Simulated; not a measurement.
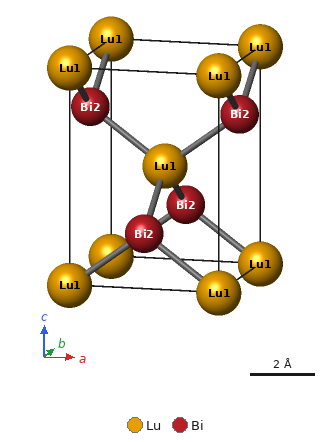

Figure 1. The input geometry (ball-and-stick view of the cell 2 times as large as that of the calculation, set on its symmetry axes, seen slightly off an axis; atoms are numbered from 1 in the order of the input). Near neighbours in the crystal (not all of them lie inside the picture): Lu has 4 Bi at 3.00 Å; Bi has 4 Lu at 3.00 Å.

Run report: LuBi, band-structure calculation

LuBi (Imm2, 2 atoms in the cell), computed with DFT, PBE, plane waves, PAW, no spin polarisation.

The structure was built on a prototype by a generator. The geometry comes from this level: r2SCAN (a point of a series of strains). It belongs to a series of runs on one base structure; here: shear_xy strain +2.4%. Figures and captions count atoms from 1; the log counts them from 0 in places.

**Log**
```
scf.n_extra_bands = 4 over 20 filled bands (N_el = 40.0): the run solves 24 bands
Engine: dft, x86_64-unknown-linux-gnu
Pseudopotentials: kind: paw
Pseudopotential: Lu, paw, valence charge 25, recommended cutoff 420 eV (normal), Lu.paw
Pseudopotential: Bi, paw, valence charge 15, recommended cutoff 420 eV (normal), Bi.paw
Functional definition: PBE
  parameter kappa = 0.804
  parameter beta = 0.06672455060314922
  exchange = pbe_x(kappa = kappa, mu = beta*pi^2/3)
  correlation = pbe_c(beta = beta)
Crystal: 2 atoms, lattice volume = 83.001 Å³
Basis set: ecut = 420 eV, 1631 PW (Γ), exchange–correlation on 72×72×72 points (8 copies of the dense FFT grid, shifted against one another)
Bands: 24, of which v1, the nominal top of the filled ones, is band 20 counted from 1 (19 counted from 0)
Symmetry: 4 space group operations
Space group: Imm2 (ITA 44), of the structure as read, at distance tolerance 4.4e-5 Å
k-points: 46 of 216 (time reversal used)
Non-local potential: Lu, projectors of the file, l = 0: 3, l = 1: 2, l = 2: 2, l = 3: 3
Non-local potential: Bi, projectors of the file, l = 0: 2, l = 1: 2, l = 2: 2, l = 3: 2
PAW form: soft (Blöchl's): semilocal exchange-correlation on the pseudo side does not see the compensation charge
PAW one-centre angular grid: Lu, 590 points (default); XC on 64 Gauss nodes
PAW one-centre angular grid: Bi, 590 points (default); XC on 64 Gauss nodes
Initial density: superposition of atomic densities (neutral atoms: chi_scale 0, normalization atom), corrected by the library's trained network
Initial wavefunctions: pseudopotential atomic-orbital guess
Functional: x = pbe(κ = 0.804, μ = 0.2195149727645171), c = pbe(β = 0.06672455060314922)
SCF iter   1: F=—  HF=-27129.491578 eV  |F-HF|=—  |Δ(HF+E_count)|=         —  Δρ=2.30e-3  dr2=7.15e-3  ethr=1.77e-3  ⟨swp⟩=5.9  Hψ=5580  notcnv=0
preconditioner: auto → none  [insulator: Δε(μ)=1.387 eV  Ē_g=15.250 eV  σ=0.020 eV  W_gap=1.00  n_scr=14 (ndim 8)  ℏωp=25.1 eV  f_vac=0.166  D(μ)=0.00/eV (n_scr^D=0)  ε∞_Penn≈3.7]
SCF iter   2: F=—  HF=-27129.490121 eV  |F-HF|=—  |Δ(HF+E_count)|=   1.46e-3  Δρ=1.13e-3  dr2=1.18e-3  ethr=1.79e-5  ⟨swp⟩=3.4  Hψ=2851  notcnv=0
SCF iter   3: F=—  HF=-27129.490520 eV  |F-HF|=—  |Δ(HF+E_count)|=   3.98e-4  Δρ=5.91e-4  dr2=3.14e-4  ethr=2.94e-6  ⟨swp⟩=2.9  Hψ=2529  notcnv=0
SCF iter   4: F=—  HF=-27129.490431 eV  |F-HF|=—  |Δ(HF+E_count)|=   8.84e-5  Δρ=2.00e-4  dr2=3.13e-5  ethr=7.84e-7  ⟨swp⟩=3.1  Hψ=2592  notcnv=0
SCF iter   5: F=—  HF=-27129.490453 eV  |F-HF|=—  |Δ(HF+E_count)|=   2.17e-5  Δρ=6.00e-5  dr2=3.03e-6  ethr=7.81e-8  ⟨swp⟩=2.3  Hψ=2128  notcnv=0
SCF iter   6: F=—  HF=-27129.490452 eV  |F-HF|=—  |Δ(HF+E_count)|=   8.77e-7  Δρ=1.38e-5  dr2=1.54e-7  ethr=7.58e-9  ⟨swp⟩=2.5  Hψ=2328  notcnv=0
SCF iter   7: F=-27129.490452 eV  HF=-27129.490452 eV  |F-HF|=1.29e-8  |Δ(HF+E_count)|=   7.65e-9  Δρ=4.03e-6  dr2=1.04e-8  ethr=2.50e-10  ⟨swp⟩=14.3  Hψ=12986  notcnv=0
SCF 1 converged in 7 iterations: F = -27129.490452 eV  dr2 = 1.04e-8
  Residual-converged pass: ⟨swp⟩=1.0  Hψ=1288  notcnv=0  max |occ|·‖R‖ = 7.1e-9 eV (tolerance 1.0e-8 eV)  dr2=1.04e-8  dr2_onsite=3.09e-9  max |Δocc| = 6.8e-25
  greatest PAW one-centre occupation: 0.998 electrons in one spin orbital (limit 2), on the Lu atom at site 0 (counted from 0), in its partial waves of l = 0
NSCF: frozen V_eff on 6 k-points
SCF converged after 7 iterations
Free energy (F): -27129.490452 eV
Harris-Foulkes:  -27129.490452 eV  (|F-HF|=1.29e-8)
Internal energy: -27129.490452 eV  (E = F + TS)
E sigma→0 (E₀):  -27129.490452 eV
Fermi energy:    7.866336 eV
--- Per-component energies (eV) ---
  E_band       = -287.333876
  E_kinetic    = 720.052170
  E_local      = -9992.676943  (includes V_loc(G=0)·N_el)
  E_nonlocal   = 1134.248064
  E_hartree    = 4092.335994
  E_xc         = -367.485211
  E_vxc        = -400.189673  (∫ρ·V_xc dr)
  E_paw        = -18038.077251  (= ΣΔE_a)
  E_vpaw       = 66.561282  (= ΣTr[D̂ρ^β])
  E_aug_tail   = -0.000408  (compensation charges beyond the density's cutoff)
  E_ewald      = -4677.886867
  E_smearing   = -0.000000  (= −TS)
  E_closure    = 0.000000  (closes the sum)
  Σ components = -27129.490452   (vs F -27129.490452, Δ=0.00e0)
--- Forces (eV/Å), atoms counted from 1 ---
  atom   1  Lu     0.00000000     0.00000000     0.01001201
  atom   2  Bi     0.00000000     0.00000000    -0.01005663
  max |Σ_I F_I| component: 4.46e-5 eV/Å
--- Stress (GPa, compression-positive) ---
        0.872365      -0.155452      -0.000000
       -0.155452       0.872365       0.000000
       -0.000000       0.000000       0.855514
  P = ⅓ Tr σ = 0.8667 GPa (8.667 kbar)
--- Band table (eV; the first three rows and the last of 46) ---
  k-point 0: bands = ["-49.0302", "-19.7026", "-19.7017", "-19.7007", "-13.6090", "-13.6087", "-13.6077", "-13.5953", "-13.5950", "-2.5296", "2.2523", "2.2526", "2.2530", "2.2658", "2.2660", "2.2663", "2.2797", "6.6662", "6.7293", "6.7994", "8.9177", "10.1523", "10.1574", "13.7180"]
  k-point 1: bands = ["-49.0302", "-19.7026", "-19.7025", "-19.7010", "-13.6138", "-13.6103", "-13.6090", "-13.5944", "-13.5942", "-2.4152", "2.2529", "2.2535", "2.2540", "2.2646", "2.2651", "2.2659", "2.2795", "5.9903", "6.7770", "6.8554", "9.9225", "10.0449", "10.0681", "12.0410"]
  k-point 2: bands = ["-49.0301", "-19.7050", "-19.7025", "-19.7009", "-13.6234", "-13.6128", "-13.6110", "-13.5934", "-13.5933", "-2.1702", "2.2547", "2.2551", "2.2556", "2.2631", "2.2635", "2.2660", "2.2754", "5.1881", "6.8944", "6.9427", "10.0636", "10.1385", "10.3202", "11.1923"]
  k-point 45: bands = ["-49.0300", "-19.7085", "-19.7026", "-19.7007", "-13.6309", "-13.6159", "-13.6142", "-13.5939", "-13.5920", "-1.8602", "2.2558", "2.2571", "2.2574", "2.2621", "2.2621", "2.2623", "2.2691", "4.8041", "7.0020", "7.1683", "8.5764", "9.4536", "10.6397", "10.8293"]
```

**File bands.tsv**
```
# k_distance	band_0	band_1	band_2	band_3	band_4	band_5	band_6	band_7	band_8	band_9	band_10	band_11	band_12	band_13	band_14	band_15	band_16	band_17	band_18	band_19	band_20	band_21	band_22	band_23
# fermi_ev = 7.866336
# lock_threshold_ev = 1e-6
# [0, 0, 0] at k_distance = 0.000000
# [-0.5, -0.5, 0] at k_distance = 0.907357
# [-0.375, -0.375, 0.25] at k_distance = 1.224321
# [-0.375, 0, 0.375] at k_distance = 1.784527
# [0, 0, 0.5] at k_distance = 2.344734
# [-0.5, -0.25, 0.25] at k_distance = 2.986403
# levels_relative_to = fermi_ev
# free_energy_ev = -27129.490452
# largest_residual_norms_ev = 1.849e-3 1.140e-3 9.314e-4 6.086e-4 1.329e-3 9.573e-4 8.840e-4 7.895e-4 1.129e-3 2.406e-3 1.192e-3 8.913e-4 9.305e-4 7.479e-4 8.556e-4 9.434e-4 7.490e-4 5.068e-3 2.970e-3 3.043e-3 4.793e-3 2.431e-3 2.316e-3 1.035e-2
0.000000	-56.896541	-27.568950	-27.568021	-27.567038	-21.475322	-21.475082	-21.474000	-21.461602	-21.461323	-10.395936	-5.614070	-5.613712	-5.613339	-5.600573	-5.600290	-5.600016	-5.586641	-1.200170	-1.136991	-1.066938	1.051397	2.286002	2.291086	5.851619
0.907357	-56.896376	-27.574813	-27.568897	-27.567011	-21.497188	-21.482209	-21.480535	-21.460267	-21.458364	-9.726521	-5.610503	-5.609268	-5.608902	-5.604269	-5.604206	-5.603998	-5.597221	-3.062212	-0.864382	-0.698048	0.710045	1.587228	2.773392	2.962976
1.224321	-56.896383	-27.572973	-27.568857	-27.568457	-21.494487	-21.485960	-21.480230	-21.459396	-21.458316	-9.745011	-5.615431	-5.609423	-5.606743	-5.604062	-5.603099	-5.601784	-5.598182	-2.727181	-1.687498	-0.741521	0.965788	2.188896	2.437514	3.302559
1.784527	-56.896378	-27.573572	-27.569492	-27.567653	-21.494288	-21.484919	-21.481015	-21.459397	-21.458158	-9.740550	-5.615354	-5.609365	-5.606269	-5.604298	-5.602940	-5.602181	-5.597669	-2.709581	-1.665815	-0.813630	0.969380	2.202101	2.420109	3.329010
2.344734	-56.896423	-27.572570	-27.568829	-27.567086	-21.494585	-21.480102	-21.478031	-21.459459	-21.459455	-9.904632	-5.611734	-5.611410	-5.605742	-5.603190	-5.602866	-5.600229	-5.598537	-2.975396	-0.926489	-0.895429	1.845554	2.434456	2.534643	3.536687
2.986403	-56.896375	-27.572165	-27.571098	-27.567537	-21.493573	-21.485452	-21.482307	-21.458821	-21.458383	-9.725971	-5.616674	-5.609139	-5.606047	-5.604342	-5.603750	-5.601086	-5.597701	-2.497899	-1.924873	-0.938370	0.951443	2.276093	2.463752	3.113753
```

**File rho_z.tsv**
```
# z_ang	rho[e/angstrom^3]
# format = dft-planar-average/11
# lattice	0.041894511	3.462356260	3.462356260
# lattice	3.462356260	0.041894511	3.462356260
# lattice	3.504250771	3.504250771	0.000000000
# sites	2
# site	71	0.000000000	0.000000000	0.018891984
# site	83	1.752125385	1.752125385	1.712286146
0.000000	1.457087e0
0.137660	1.379582e0
0.275320	1.184750e0
0.412980	9.648684e-1
0.550640	7.912112e-1
0.688300	6.881234e-1
0.825960	6.452236e-1
0.963620	6.378055e-1
1.101280	6.408446e-1
1.238940	6.344583e-1
1.376600	6.067504e-1
1.514260	5.556044e-1
1.651920	4.851472e-1
1.789580	4.023294e-1
1.927240	3.164722e-1
2.064900	2.380804e-1
2.202560	1.767529e-1
2.340220	1.358619e-1
2.477879	1.096310e-1
2.615539	9.084475e-2
2.753199	7.693722e-2
2.890859	6.688809e-2
3.028519	5.954911e-2
3.166179	5.455430e-2
3.303839	5.186550e-2
3.441499	5.203753e-2
3.579159	5.645083e-2
3.716819	6.757888e-2
3.854479	9.096484e-2
3.992139	1.370110e-1
4.129799	2.209846e-1
4.267459	3.607715e-1
4.405119	5.698788e-1
4.542779	8.421362e-1
4.680439	1.134127e0
4.818099	1.366091e0
```

**File v_z.tsv**
```
# z_ang	v_es[eV]	v_tot[eV]
# format = dft-planar-average/11
# xc	pbe
# density_cutoff_ev	1680
# datasets	Lu=:simpson_from_first_knot:soft	Bi=:simpson_from_first_knot:soft
# lattice	0.041894511	3.462356260	3.462356260
# lattice	3.462356260	0.041894511	3.462356260
# lattice	3.504250771	3.504250771	0.000000000
# sites	2
# site	71	0.000000000	0.000000000	0.018891984
# site	83	1.752125385	1.752125385	1.712286146
0.000000	-8.805589e-1	-1.122298e1
0.137660	-1.288371e0	-1.190173e1
0.275320	-1.576675e0	-1.238576e1
0.412980	-1.855546e0	-1.277586e1
0.550640	-2.142643e0	-1.307243e1
0.688300	-2.364005e0	-1.321018e1
0.825960	-2.427092e0	-1.312051e1
0.963620	-2.290229e0	-1.278622e1
1.101280	-1.966549e0	-1.223773e1
1.238940	-1.471169e0	-1.149643e1
1.376600	-7.579948e-1	-1.051703e1
1.514260	2.460981e-1	-9.221752e0
1.651920	1.560070e0	-7.588028e0
1.789580	3.134814e0	-5.663348e0
1.927240	4.850516e0	-3.561508e0
2.064900	6.522076e0	-1.469586e0
2.202560	7.960272e0	4.040217e-1
2.340220	9.059551e0	1.917336e0
2.477879	9.840711e0	3.057443e0
2.615539	1.036896e1	3.887248e0
2.753199	1.068916e1	4.456493e0
2.890859	1.083413e1	4.799746e0
3.028519	1.082663e1	4.954715e0
3.166179	1.068374e1	4.928995e0
3.303839	1.041665e1	4.725730e0
3.441499	1.003139e1	4.386107e0
3.579159	9.526722e0	3.882361e0
3.716819	8.873614e0	3.087976e0
3.854479	8.008544e0	1.908535e0
3.992139	6.912329e0	3.541711e-1
4.129799	5.641973e0	-1.488057e0
4.267459	4.289152e0	-3.476091e0
4.405119	2.944200e0	-5.463497e0
4.542779	1.690771e0	-7.321269e0
4.680439	6.039594e-1	-8.938000e0
4.818099	-2.596910e-1	-1.024565e1
```

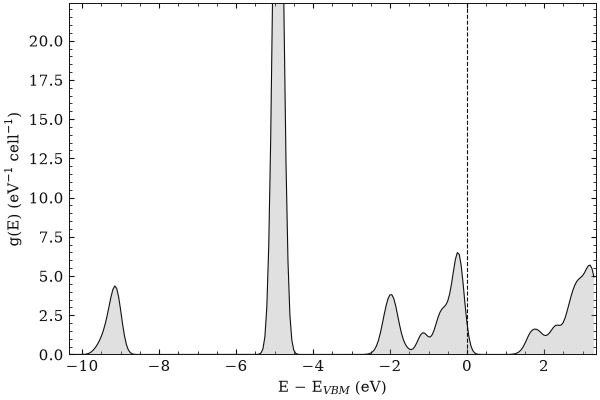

Figure 2. Density of states (the curve is built from the levels of the k mesh with Gaussians 0.3 eV wide, which also blur the band edges), with energies from the valence-band top. There is a gap of 1.41 eV on the k-point mesh. Small ripples come from the finite k-point mesh.

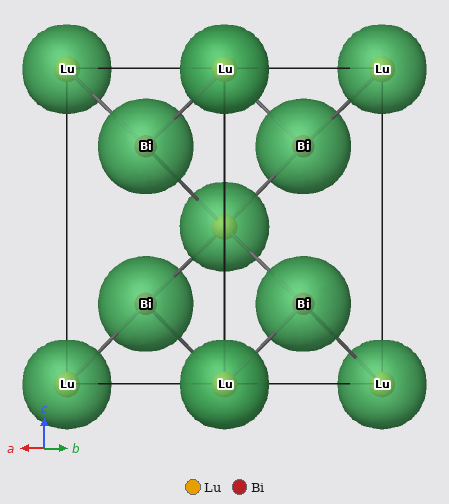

Figure 3. Isosurface of the valence electron density at 0.6 e/Å³ (green), seen along [110]. Sticks mark near contacts. The outline is the cell set on symmetry axes. At this value the density breaks into separate islands; it holds about 80 % of the electrons treated as valence (semicore included). It is pinched off along the Lu–Bi (3.00 Å) contacts. On the grid the lowest density along these lines, outside the cores, is 0.28 e/Å³ (Lu–Bi, 3.00 Å). The fields are those of the smooth PAW valence density.

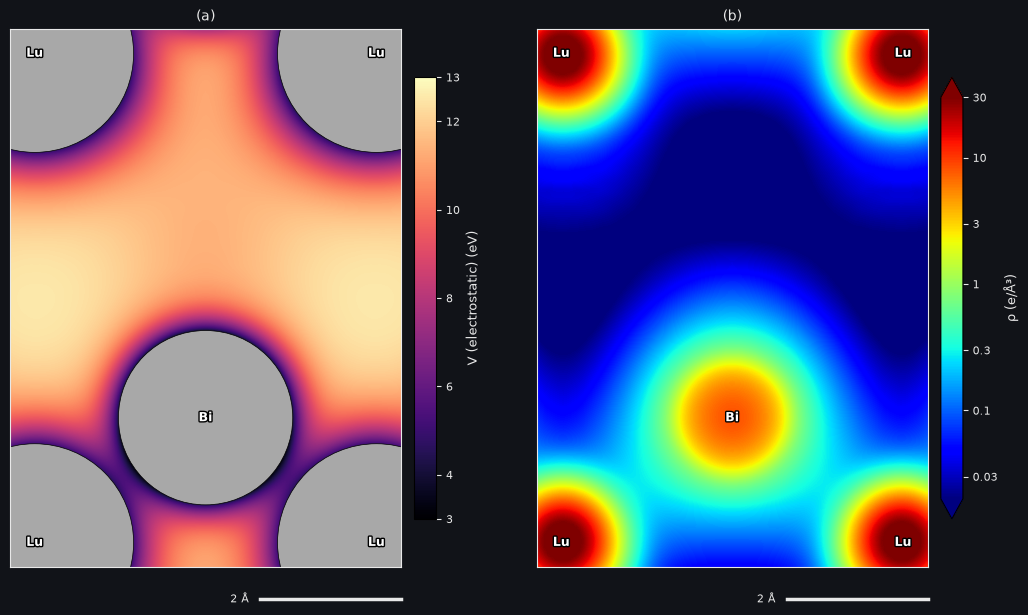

Figure 4. (a) electrostatic potential (local pseudopotential plus Hartree) felt by an electron; (b) valence pseudo-density on the (010) plane of the conventional cell. Grey discs, where drawn, cover atomic cores. The plane passes through Lu and Bi nuclei. Lu–Bi (3.00 Å): ρ at the midpoint is about 0.29 e/Å³. Away from the nuclei the density in this plane falls to 0.01 e/Å³ at its lowest. Outside the cores the potential energy rises away from the atoms and is highest about 2.9 Å from the nearest atoms; outside the discs it spans about 10 eV, and its zero is arbitrary.

This output came from the following input.

**Input file**
```yaml
crystal:
  lattice:
    - [0.0418945107, 3.4623562599, 3.4623562599]
    - [3.4623562599, 0.0418945107, 3.4623562599]
    - [3.5042507706, 3.5042507706, 0.0]
  atoms:
    - { symbol: Lu, position: [0.0027281976, 0.0027281976, -0.0027281976] }
    - { symbol: Bi, position: [0.2472718024, 0.2472718024, 0.2527281976] }
kpoints:
  mp_grid: { grid: [6, 6, 6] }
  band_path:
    path:
      - [0.0, 0.0, 0.0]
      - [-0.5, -0.5, 0.0]
      - [-0.375, -0.375, 0.25]
      - [-0.375, 0.0, 0.375]
      - [0.0, 0.0, 0.5]
      - [-0.5, -0.25, 0.25]
    npoints: 1
hamiltonian:
  xc: pbe
scf:
  occupations: { method: fermi_dirac, width: 0.02 }
  n_extra_bands: 4
output:
  forces: true
  stress: true
  eigenvalues: true
  write_density: true
  write_potential: true
  elf: true
  volumetric_format: npy
```

Launch command:
```bash
dft run input.yaml --threads 4 --pin off --max-ram 3686MiB --backend cpu --events-out ev --progress --plain --runs-dir out
```

**Summary**

```json
{"quantity": "outcome", "value": "converged"}
{"quantity": "space group (tolerance 0.01 Å)", "value": "Imm2 (44)"}
{"quantity": "electrons treated", "value": "40"}
{"quantity": "free energy", "value": "−27129.4905 eV"}
{"quantity": "Fermi energy", "value": "7.866 eV"}
{"quantity": "gap on the k-point mesh", "value": "1.41 eV"}
{"quantity": "pressure", "value": "0.87 GPa"}
{"quantity": "largest force (length of the vector)", "value": "0.010 eV/Å"}
{"quantity": "hardware", "value": "4 threads of an x86-64 CPU, shared host"}
{"quantity": "wall time", "value": "8.8 s (CPU time 29 s)"}
{"quantity": "peak memory", "value": "0.51 GiB"}
```

Spin–orbit coupling is left out, which matters for Bi.
